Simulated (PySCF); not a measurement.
**C$_{3}$H$_{4}$O$_{2}$ (SMILES O=CCC=O): density, localisation and related maps**

```yaml
atoms:
  - { symbol: O, position_ang: [2.2239, -0.7406, -0.1862] }
  - { symbol: C, position_ang: [1.1775, -0.4615, 0.3319] }
  - { symbol: C, position_ang: [0.1251, 0.3865, -0.3405] }
  - { symbol: C, position_ang: [-1.2968, 0.0182, -0.0056] }
  - { symbol: O, position_ang: [-1.6119, -0.7714, 0.8423] }
  - { symbol: H, position_ang: [0.9222, -0.8055, 1.3631] }
  - { symbol: H, position_ang: [0.2863, 0.3935, -1.4309] }
  - { symbol: H, position_ang: [0.2708, 1.4358, -0.0147] }
  - { symbol: H, position_ang: [-2.0732, 0.5529, -0.6115] }
```

Geometry: PBE0-D3(BJ)/def2-SVP.

The calculation used DFT single point, gas phase, functional wB97X (PySCF).

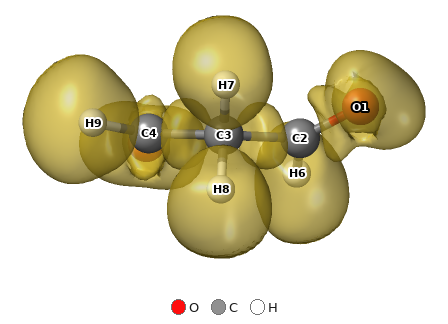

Figure 1. Isosurface of the ELF at 0.75 (yellow), seen from one side. Only the valence region is drawn (cores and ρ < 0.01 e/Å³ removed).

What do the ELF domains correspond to?

Answer. The ELF exceeds this value in two regions between bonded C–C atoms (shared pairs), four regions around hydrogen nuclei and two regions on O in which the atom's valence shell and bonds are merged. Profiles from the grid: C–O (1.20 Å): the ELF peaks at about 0.85 between the atoms: a short, multiple covalent bond. C–C (1.51 Å): the ELF peaks at about 0.95 between the atoms: a shared electron pair.

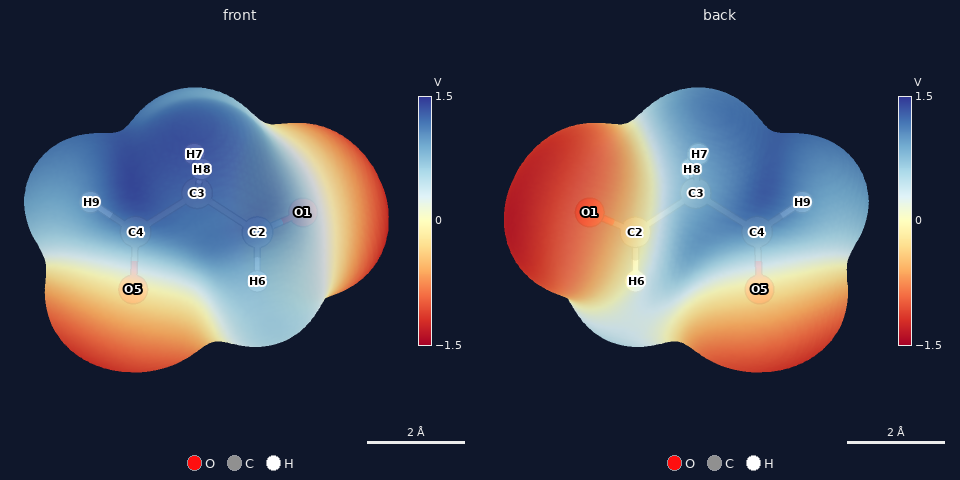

Figure 2. The molecular electrostatic potential painted on the density surface at 0.001 e/bohr³, seen from the front and from behind; the colour scale runs from red (negative) to blue (positive).

Describe the electrostatic potential map.

Answer. The most negative region (about −1.3 V, or −30 kcal/mol for a unit charge) lies over O1, the most positive (about +1.4 V, or +32 kcal/mol for a unit charge) over C3, C4 and H8. O1 is a likely acceptor of a hydrogen bond.

How polar is the molecule by this calculation?

Answer. Its dipole moment is 3.10 D.

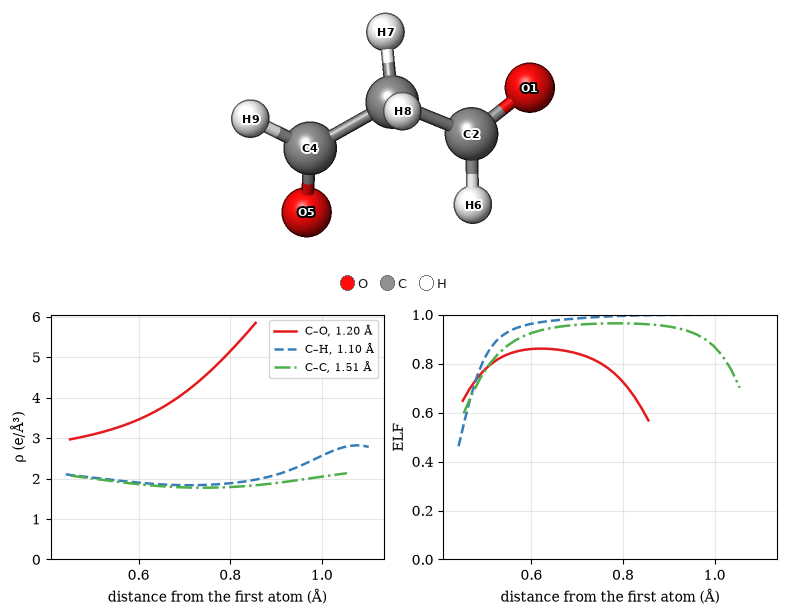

Figure 3. Total electron density and electron localisation function along straight lines between neighbouring atoms. The curves leave out the atomic cores. The structure is drawn too.

What kind of bonding do the profiles show?

Answer. C–O (1.20 Å): ρ at the midpoint is about 3.5 e/Å³; the ELF peaks at about 0.85 between the atoms (a short, multiple covalent bond).
C–H (1.10 Å): ρ is about 2 e/Å³ halfway; the ELF climbs to about 1 towards the hydrogen, as it does in any bond to H: an ordinary covalent bond to hydrogen.
C–C (1.51 Å): the density is about 1.8 e/Å³ at the midpoint; the ELF peaks at about 0.95 between the atoms; localised, covalent bonding.

Cost: the PySCF run behind this (9 atoms in its input) took 13 s on one thread of Arm Neoverse V1, with a peak memory of 0.62 GiB. The host was shared with other jobs, which can slow a run.
